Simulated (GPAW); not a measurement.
**Work function of Cl-SiC-Cl chair monolayer at several levels**

Aim: the work function of both faces of Cl-SiC-Cl chair monolayer, and its spread over functionals and bases. Where a layer proves gapped, the work function hangs on where the smearing puts the Fermi level, and the band edges take its place.

Main program and level: GPAW 26.7.0; GPAW, PAW setups; layer in a repeated cell with vacuum, relaxation of atoms and in-plane cell, in the first sound run; inputs show where later runs differ.

**1. The structure**

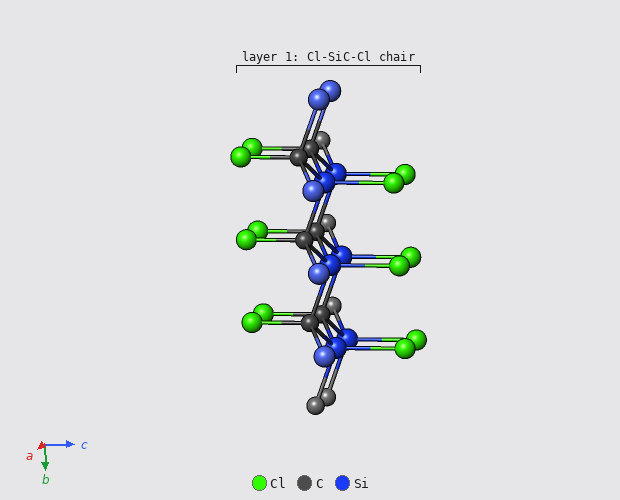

The cell as given, from the side, with the c axis across the page (chlorine green, carbon dark grey, silicon blue). 2×3×1 cells are drawn. Some periodic images of atoms are drawn too.

The cell holds 4 atoms: 2 Cl, 1 C and 1 Si. Cell: a = 3.086 Å, b = 3.086 Å, c = 18.533 Å, α = 90.0°, β = 90.0°, γ = 120.0°. Vacuum lies along c.

**2. Relaxation**

The atoms are relaxed first, since the surface dipole, and with it the work function, follows the positions of the outer layers.

run.py

```python
import json
import numpy as np
from ase import Atoms
from ase.filters import FrechetCellFilter
from ase.optimize import BFGS
from gpaw import GPAW, PW

slab = Atoms(
    ['Cl', 'C', 'Si', 'Cl'],
    positions=[
        [1.54275, 0.89071, 7.00000],
        [1.54275, 0.89071, 8.78000],
        [-0.00000, 1.78141, 9.40333],
        [-0.00000, 1.78141, 11.53333]],
    cell=[[3.0855, 0.0, 0.0], [-1.54275, 2.67212, 0.0], [0.0, 0.0, 18.5333]],
    pbc=[True, True, True])

slab.calc = GPAW(mode=PW(600), xc='PBE', kpts={'size': (12, 12, 1), 'gamma': True},
                 occupations={'name': 'fermi-dirac', 'width': 0.05}, nbands='200%',
                 convergence={'density': 1e-05}, maxiter=200,
                 symmetry={'tolerance': 1e-3}, txt='slab.txt')
result = {}
# The in-plane cell is free; stress needs a cell that repeats along all three vectors
path = []
opt = BFGS(FrechetCellFilter(slab, mask=[1, 1, 0, 0, 0, 1]), maxstep=0.2)
opt.attach(lambda: path.append((slab.get_potential_energy(), slab.positions.tolist(), slab.get_forces().tolist())))
result['relaxed'] = bool(opt.run(fmax=0.02, steps=45))
result['path'] = path
result['cell'] = slab.cell.tolist()
print('in-plane lattice', slab.cell.cellpar().round(4)[[0, 1, 5]])
energy = slab.get_potential_energy()
fermi = slab.calc.get_fermi_level()
v = slab.calc.get_electrostatic_potential().mean((0, 1)) - fermi
n = slab.calc.get_pseudo_density().mean((0, 1))
L = slab.cell[2, 2]
z = np.arange(len(v)) * L / len(v)
low, high = slab.positions[:, 2].min(), slab.positions[:, 2].max()
below, above = np.interp([low - 4.8, high + 4.8], z, v)
slopes = [np.interp(x, z, np.gradient(v, z)) for x in (low - 4.8, high + 4.8)]
eps = np.array([[slab.calc.get_eigenvalues(k, s) for k in range(len(slab.calc.get_ibz_k_points()))]
                for s in range(slab.calc.get_number_of_spins())]) - fermi
top, bottom = eps[eps < 0].max(), eps[eps > 0].min()
dipole = slab.get_dipole_moment()[2]
print(f'energy {energy:.4f} eV, Fermi level {fermi:.4f} eV, dipole {dipole:.5f} e A')
print(f'potential 4.8 A off the faces, from the Fermi level: lower {below:.4f} eV, upper {above:.4f} eV')
print(f'slope of the potential there: lower {slopes[0]:.5f}, upper {slopes[1]:.5f} eV/A')
print(f'nearest levels on the mesh: {top:.4f} and {bottom:.4f} eV')
print('magnetic moment', round(slab.get_magnetic_moment(), 3))
result.update(energy=energy, fermi=fermi, dipole=dipole, below=below, above=above, slopes=slopes, edges=[top, bottom],
              z=z.tolist(), v=v.tolist(), n=n.tolist(), positions=slab.positions.tolist(),
              forces=slab.get_forces(apply_constraint=False).tolist(), moments=slab.get_magnetic_moments().tolist())
json.dump(result, open('result.json', 'w'))
```

On the command line:

```
$ OMP_NUM_THREADS=1 OPENBLAS_NUM_THREADS=1 python run.py
```

The program printed:

```text
Step          Energy          fmax
BFGS:    0      -18.757285        1.690223
BFGS:    1      -18.886187        1.480736
BFGS:    2      -19.094188        1.575455
BFGS:    3      -19.164552        1.216290
BFGS:    4      -19.238896        0.444124
BFGS:    5      -19.243866        0.291880
BFGS:    6      -19.246128        0.104889
BFGS:    7      -19.246410        0.069054
BFGS:    8      -19.246574        0.044353
BFGS:    9      -19.246668        0.024212
BFGS:   10      -19.246709        0.010335
in-plane lattice [  3.2791   3.2791 120.    ]
energy -19.2467 eV, Fermi level -0.4047 eV, dipole -0.01320 e A
potential 4.8 A off the faces, from the Fermi level: lower 4.3903 eV, upper 4.4525 eV
slope of the potential there: lower -0.01385, upper -0.01385 eV/A
nearest levels on the mesh: -1.1779 and 1.0545 eV
magnetic moment 0.0
```

Wall time 3.2 min (1 thread of Intel Xeon 6975P-C (Granite Rapids), shared host); peak memory 0.34 GiB.

This step gave:

```yaml
dipole_along_the_normal: -0.01320 e·Å
levels_nearest_the_fermi_level_on_the_mesh: -1.178, 1.054 eV from the Fermi level
```

Electrostatic potential energy of an electron (without an applied field's), less the Fermi level, planar mean against z:

| z (Å) | electrostatic potential energy of an electron (without an applied field's), less the Fermi level, planar mean (eV) |
| --- | --- |
| 0 | 4.42 |
| 1 | 4.41 |
| 2 | 4.39 |
| 3 | 4.38 |
| 4 | 4.36 |
| 5 | 4.32 |
| 6 | 3.15 |
| 7 | -16.6 |
| 8 | -0.130 |
| 9 | -17.6 |
| 10 | -5.21 |
| 11 | -5.30 |
| 12 | -2.12 |
| 13 | 4.31 |
| 14 | 4.48 |
| 15 | 4.47 |
| 16 | 4.46 |
| 17 | 4.44 |
| 18 | 4.43 |

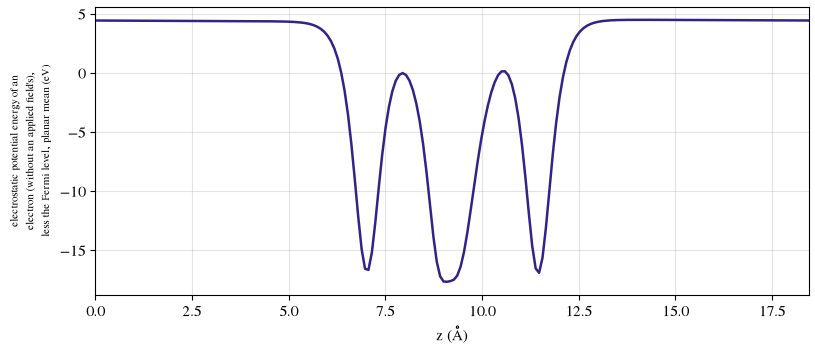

Electrostatic potential energy of an electron (without an applied field's), less the Fermi level, planar mean against z.

The pseudo valence density, planar mean oscillates, so the rows of the table below give means over windows of 1 Å about each position, cut where the curve ends. Its maxima inside the range that stand out by 2 % of the span (Å: e/Å³): 6.7: 0.512, 7.2: 0.507, 9.0: 0.576, 11.1: 0.498, 11.6: 0.502. Its minima: 7.1: 0.493, 7.9: 0.223, 10.2: 0.180, 11.5: 0.474.

The pseudo valence density, planar mean by z; means over each step:

| z (Å) | pseudo valence density, planar mean (e/Å³) |
| --- | --- |
| 3 | 3.0e-6 |
| 4 | 1.1e-4 |
| 5 | 0.00397 |
| 6 | 0.132 |
| 7 | 0.480 |
| 8 | 0.285 |
| 9 | 0.480 |
| 10 | 0.221 |
| 11 | 0.404 |
| 12 | 0.332 |
| 13 | 0.0236 |
| 14 | 6.4e-4 |
| 15 | 1.8e-5 |

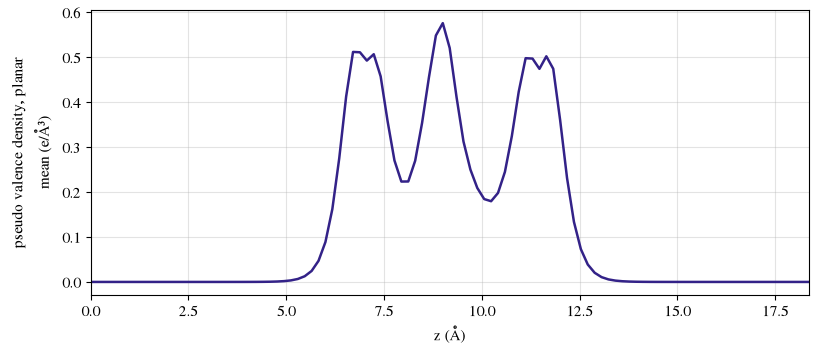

Pseudo valence density, planar mean, plotted against z.

The relaxation lowered the energy of the cell by 0.489 eV (energies extrapolated to zero smearing; the optimiser's log prints free energies). The largest force left on a free atom is 0.010 eV/Å.

**3. The slab's potential**

With the geometry fixed, the planar mean of the potential gives the vacuum level on each side.

This step: GPAW, PAW setups; slab in vacuum (GPAW 26.7.0).

The cell differs from the one that the last finished run ended in (c 18.533 → 18.438 Å).

run.py, as its differences from that of step 2:

```diff
@@ -3,4 +3,2 @@
 from ase import Atoms
-from ase.filters import FrechetCellFilter
-from ase.optimize import BFGS
 from gpaw import GPAW, PW
@@ -10,22 +8,15 @@
     positions=[
-        [1.54275, 0.89071, 7.00000],
-        [1.54275, 0.89071, 8.78000],
-        [-0.00000, 1.78141, 9.40333],
-        [-0.00000, 1.78141, 11.53333]],
-    cell=[[3.0855, 0.0, 0.0], [-1.54275, 2.67212, 0.0], [0.0, 0.0, 18.5333]],
-    pbc=[True, True, True])
+        [1.63957, 0.94661, 7.00000],
+        [1.63957, 0.94661, 8.83647],
+        [0.00000, 1.89320, 9.38648],
+        [0.00000, 1.89320, 11.43777]],
+    cell=[[3.27913, -0.0, 0.0], [-1.63957, 2.83981, 0.0], [0.0, 0.0, 18.4378]],
+    pbc=[True, True, False])
 
-slab.calc = GPAW(mode=PW(600), xc='PBE', kpts={'size': (12, 12, 1), 'gamma': True},
+slab.calc = GPAW(mode=PW(500), xc='PBE', kpts={'size': (12, 12, 1), 'gamma': True},
                  occupations={'name': 'fermi-dirac', 'width': 0.05}, nbands='200%',
                  convergence={'density': 1e-05}, maxiter=200,
+                 poissonsolver={'dipolelayer': 'xy'},
                  symmetry={'tolerance': 1e-3}, txt='slab.txt')
 result = {}
-# The in-plane cell is free; stress needs a cell that repeats along all three vectors
-path = []
-opt = BFGS(FrechetCellFilter(slab, mask=[1, 1, 0, 0, 0, 1]), maxstep=0.2)
-opt.attach(lambda: path.append((slab.get_potential_energy(), slab.positions.tolist(), slab.get_forces().tolist())))
-result['relaxed'] = bool(opt.run(fmax=0.02, steps=45))
-result['path'] = path
-result['cell'] = slab.cell.tolist()
-print('in-plane lattice', slab.cell.cellpar().round(4)[[0, 1, 5]])
 energy = slab.get_potential_energy()
```

The program printed:

```text
energy -19.2215 eV, Fermi level -0.5084 eV, dipole -0.00920 e A
potential 4.8 A off the faces, from the Fermi level: lower 4.4568 eV, upper 4.6357 eV
slope of the potential there: lower 0.00003, upper -0.00004 eV/A
nearest levels on the mesh: -1.0563 and 1.1772 eV
magnetic moment 0.0
```

Wall time 19 s (1 thread); peak memory 0.22 GiB.

Numbers from this step:

```yaml
dipole_along_the_normal: -0.009200 e·Å
levels_nearest_the_fermi_level_on_the_mesh: -1.056, 1.177 eV from the Fermi level
upper_work_function: 4.636 eV
lower_work_function: 4.457 eV
upper_ionisation_energy: 5.692 eV
```

Electrostatic potential energy of an electron (without an applied field's), less the Fermi level, planar mean against z:

| z (Å) | electrostatic potential energy of an electron (without an applied field's), less the Fermi level, planar mean (eV) |
| --- | --- |
| 0 | 4.55 |
| 2 | 4.46 |
| 4 | 4.46 |
| 6 | 3.19 |
| 8 | -0.0487 |
| 10 | -4.82 |
| 12 | -1.69 |
| 14 | 4.63 |
| 16 | 4.64 |
| 18 | 4.63 |

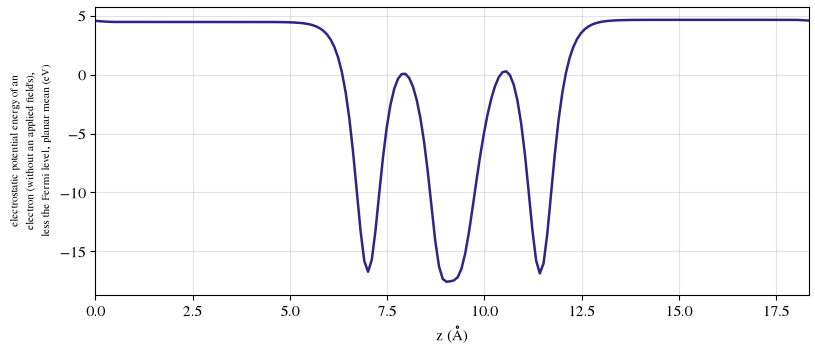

Electrostatic potential energy of an electron (without an applied field's), less the Fermi level, planar mean against z.

The pseudo valence density, planar mean oscillates, so the rows of the table below give means over windows of 2 Å about each position, cut where the curve ends. Its maxima inside the range that stand out by 2 % of the span (Å: e/Å³): 6.7: 0.519, 9.0: 0.571, 11.1: 0.505, 11.7: 0.503. Its minima: 8.1: 0.220, 10.2: 0.179, 11.5: 0.482.

Pseudo valence density, planar mean against z; means over each step:

| z (Å) | pseudo valence density, planar mean (e/Å³) |
| --- | --- |
| 2 | 0 |
| 4 | 3.4e-4 |
| 6 | 0.192 |
| 8 | 0.386 |
| 10 | 0.307 |
| 12 | 0.294 |
| 14 | 0.00192 |
| 16 | 1.6e-6 |

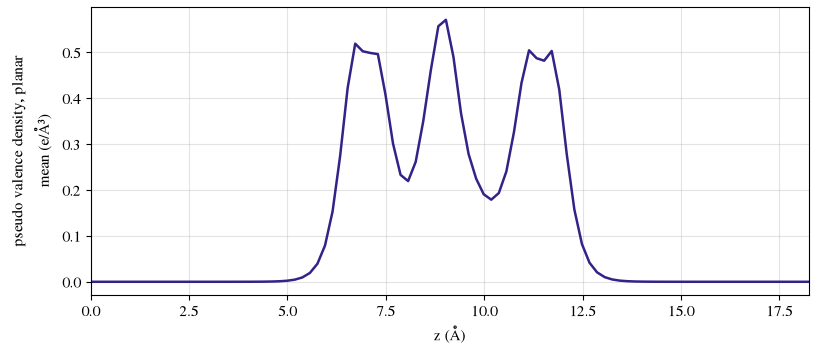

Pseudo valence density, planar mean against z.

The layer is gapped, so the Fermi level lies somewhere inside the gap, set by smearing and numerics, and these work functions are no property of the material; the band edges below the vacuum level are. The potential is flat to 3.6e-5 eV/Å where it is read, so the vacuum is wide enough.

**4. Self-consistent run: xc = "LDA"**

The same geometry under LDA, to see how far the functional moves the levels against the vacuum.

run.py, as its differences from that of step 3:

```diff
@@ -15,3 +15,3 @@
 
-slab.calc = GPAW(mode=PW(500), xc='PBE', kpts={'size': (12, 12, 1), 'gamma': True},
+slab.calc = GPAW(mode=PW(500), xc='LDA', kpts={'size': (12, 12, 1), 'gamma': True},
                  occupations={'name': 'fermi-dirac', 'width': 0.05}, nbands='200%',
```

The program printed:

```text
energy -21.6792 eV, Fermi level -0.7054 eV, dipole -0.01017 e A
potential 4.8 A off the faces, from the Fermi level: lower 4.6465 eV, upper 4.8442 eV
slope of the potential there: lower 0.00003, upper -0.00004 eV/A
nearest levels on the mesh: -1.0441 and 1.0315 eV
magnetic moment 0.0
```

Wall time 19 s (1 thread); peak memory 0.21 GiB.

This step gave:

| Quantity | Value |
| --- | --- |
| dipole along the normal | -0.01017 e·Å |
| levels nearest the Fermi level on the mesh | -1.044, 1.032 eV from the Fermi level |
| upper work function | 4.844 eV |
| lower work function | 4.647 eV |
| upper ionisation energy | 5.888 eV |

Electrostatic potential energy of an electron (without an applied field's), less the Fermi level, planar mean against z:

| z (Å) | electrostatic potential energy of an electron (without an applied field's), less the Fermi level, planar mean (eV) |
| --- | --- |
| 0 | 4.75 |
| 1 | 4.65 |
| 2 | 4.65 |
| 3 | 4.65 |
| 4 | 4.65 |
| 5 | 4.61 |
| 6 | 3.35 |
| 7 | -16.5 |
| 8 | 0.171 |
| 9 | -17.3 |
| 10 | -4.55 |
| 11 | -5.37 |
| 12 | -1.54 |
| 13 | 4.67 |
| 14 | 4.84 |
| 15 | 4.84 |
| 16 | 4.84 |
| 17 | 4.84 |
| 18 | 4.84 |

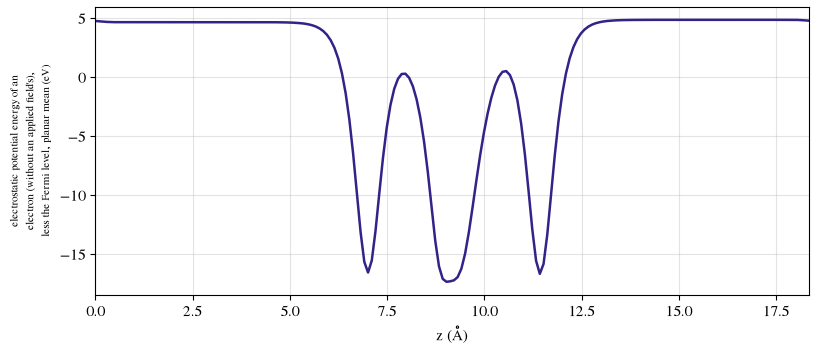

Electrostatic potential energy of an electron (without an applied field's), less the Fermi level, planar mean, plotted against z.

The pseudo valence density, planar mean oscillates, so the rows of the table below give means over windows of 1 Å about each position, cut where the curve ends. Its maxima inside the range that stand out by 2 % of the span (Å: e/Å³): 6.7: 0.518, 9.0: 0.570, 11.1: 0.504, 11.7: 0.502. Its minima: 8.1: 0.221, 10.2: 0.180, 11.5: 0.482.

Table of pseudo valence density, planar mean by z; means over each step:

| z (Å) | pseudo valence density, planar mean (e/Å³) |
| --- | --- |
| 3 | 3.0e-6 |
| 4 | 1.1e-4 |
| 5 | 0.00439 |
| 6 | 0.138 |
| 7 | 0.480 |
| 8 | 0.285 |
| 9 | 0.476 |
| 10 | 0.222 |
| 11 | 0.408 |
| 12 | 0.326 |
| 13 | 0.0225 |
| 14 | 6.0e-4 |
| 15 | 1.7e-5 |

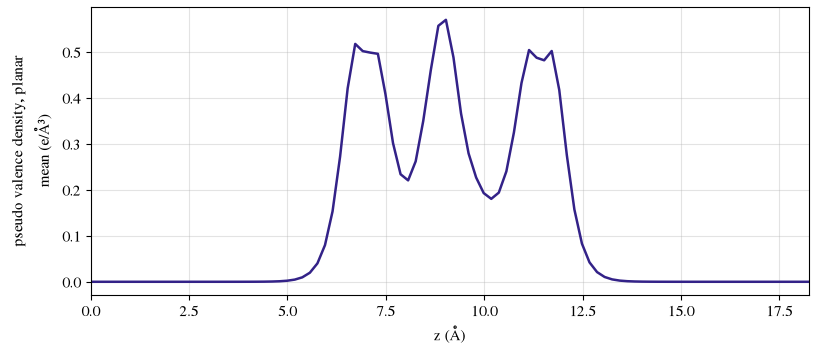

Pseudo valence density, planar mean, plotted against z.

Force by atom:

| atom | x (eV/Å) | y (eV/Å) | z (eV/Å) | size |
| --- | --- | --- | --- | --- |
| Cl1 | 0.000 | 0.000 | 0.469 | 0.469 |
| C2 | 0.000 | 0.000 | -0.108 | 0.108 |
| Si3 | 0.000 | 0.000 | 0.033 | 0.033 |
| Cl4 | 0.000 | 0.000 | -0.393 | 0.393 |

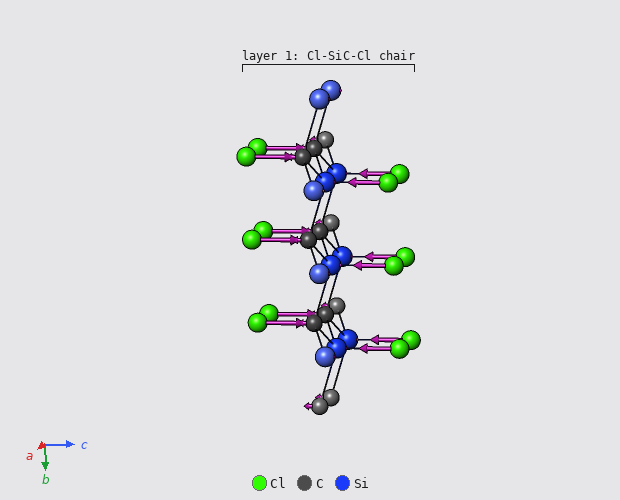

Force as arrows, the longest 0.469 eV/Å. 2×3×1 cells are drawn. Some periodic images of atoms are drawn too.

The highest filled level lies 1.04 eV under the Fermi level, so the ionisation energy from the upper face is 4.844 + 1.04 = 5.888 eV, against 5.692 eV in the base run.

**5. Self-consistent run: xc = "vdW-DF2"**

The same geometry under vdW-DF2, to see how far the functional moves the levels against the vacuum (the van der Waals functionals take revPBE setups).

run.py, as its differences from that of step 4:

```diff
@@ -15,3 +15,3 @@
 
-slab.calc = GPAW(mode=PW(500), xc='LDA', kpts={'size': (12, 12, 1), 'gamma': True},
+slab.calc = GPAW(mode=PW(500), xc='vdW-DF2', kpts={'size': (12, 12, 1), 'gamma': True},
                  occupations={'name': 'fermi-dirac', 'width': 0.05}, nbands='200%',
```

The program printed:

```text
energy -108.7044 eV, Fermi level -1.3053 eV, dipole -0.00801 e A
potential 4.8 A off the faces, from the Fermi level: lower 5.3756 eV, upper 5.5313 eV
slope of the potential there: lower -0.00003, upper 0.00002 eV/A
nearest levels on the mesh: -0.5998 and 0.5485 eV
magnetic moment 0.0
```

The job ended after 28 s (1 thread; peak memory 0.39 GiB).

Numbers from this step:

| Item | Value |
| --- | --- |
| dipole along the normal | -0.008006 e·Å |
| levels nearest the Fermi level on the mesh | -0.5998, 0.5485 eV from the Fermi level |
| upper work function | 5.531 eV |
| lower work function | 5.376 eV |
| upper ionisation energy | 6.131 eV |

The highest filled level lies 0.600 eV under the Fermi level, so the ionisation energy from the upper face is 5.531 + 0.600 = 6.131 eV, against 5.692 eV in the base run. The gap on the mesh falls from 2.23 to 1.15 eV, more than a change of this kind should bring; an empty state of the vacuum under the conduction band is the likely cause.

**6. Self-consistent run: xc = "revPBE"**

The same geometry under revPBE, to see how far the functional moves the levels against the vacuum.

run.py, as its differences from that of step 5:

```diff
@@ -15,3 +15,3 @@
 
-slab.calc = GPAW(mode=PW(500), xc='vdW-DF2', kpts={'size': (12, 12, 1), 'gamma': True},
+slab.calc = GPAW(mode=PW(500), xc='revPBE', kpts={'size': (12, 12, 1), 'gamma': True},
                  occupations={'name': 'fermi-dirac', 'width': 0.05}, nbands='200%',
```

The program printed:

```text
energy -18.1091 eV, Fermi level -0.4732 eV, dipole -0.00890 e A
potential 4.8 A off the faces, from the Fermi level: lower 4.4176 eV, upper 4.5906 eV
slope of the potential there: lower 0.00003, upper -0.00003 eV/A
nearest levels on the mesh: -1.0183 and 1.2770 eV
magnetic moment 0.0
```

Run time: 20 s. Hardware: 1 thread; peak memory 0.22 GiB.

Numbers from this step:

- dipole along the normal: -0.008896 e·Å
- levels nearest the Fermi level on the mesh: -1.018, 1.277 eV from the Fermi level
- upper work function: 4.591 eV
- lower work function: 4.418 eV
- upper ionisation energy: 5.609 eV

The electrostatic potential energy of an electron (without an applied field's), less the Fermi level, planar mean by z:

| z (Å) | electrostatic potential energy of an electron (without an applied field's), less the Fermi level, planar mean (eV) |
| --- | --- |
| 0 | 4.50 |
| 2 | 4.42 |
| 4 | 4.42 |
| 6 | 3.16 |
| 8 | -0.0750 |
| 10 | -4.87 |
| 12 | -1.71 |
| 14 | 4.59 |
| 16 | 4.59 |
| 18 | 4.59 |

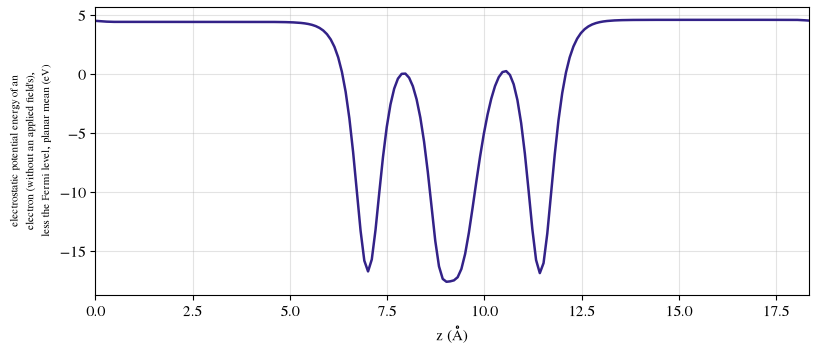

Electrostatic potential energy of an electron (without an applied field's), less the Fermi level, planar mean against z.

The highest filled level lies 1.02 eV under the Fermi level, so the ionisation energy from the upper face is 4.591 + 1.02 = 5.609 eV, against 5.692 eV in the base run.

[end of part 1 of 2]

[Logs are printed without paths, hosts, clocks, repeated set-up lines and the standing remarks that a program may print on its own settings, such as how far it seeks lower states.]

[Hosts, paths, dates, database ids (printed as entryN), source tags and the programs' standing remarks are cut or masked in the printed files.]
